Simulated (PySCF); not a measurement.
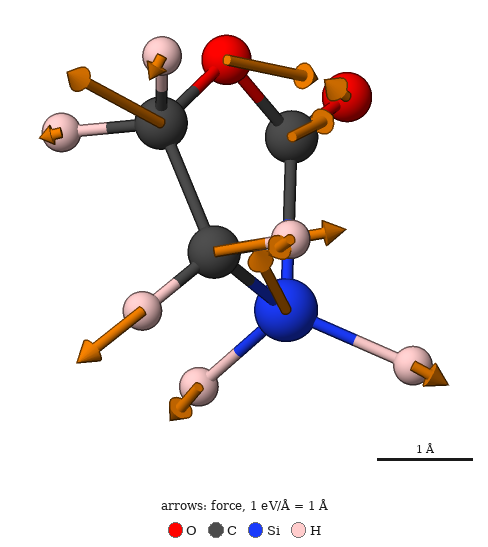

Starting geometry of C$_{3}$H$_{6}$O$_{2}$Si with the computed forces as orange arrows. Style: ball-and-stick. Shown from a free direction.

The start comes from GFN2-xTB. Its atoms were then displaced at random by about 0.01 Å.

The calculation used PBE0-D3(BJ)/def2-SVP geometry optimisation, gas phase (PySCF 2.14.0, density-fitted response routines). 

### What follows when this structure is relaxed?

It isn't relaxed: the largest force vector, on a C atom, is 1.69 eV/Å. The final displacements have little in common with the starting forces (cosine between the two patterns 0.27). The energy falls by 0.118 eV in 11 geometry steps. The largest move after the best rigid fit is that of an H atom, 0.11 Å. By element the largest moves are H 0.11 Å, O 0.07 Å, C 0.05 Å, Si 0.04 Å. Among the contacts that change: C–O 1.390 → 1.426 Å, C–H 1.072 → 1.099 Å, C–Si 1.907 → 1.882 Å, H–Si 1.464 → 1.487 Å. Among the angles between lasting bonds that change: O–C–Si 126.7° → 131.0°, O–C–C 115.5° → 111.9°, H–Si–H 113.9° → 110.9°.

Time and hardware: the PBE0-D3(BJ)/def2-SVP geometry optimisation behind this (12 atoms in its input) took 68 s of wall time on one thread of Arm Neoverse V1, with a peak memory of 0.52 GiB. The host was shared with other jobs.
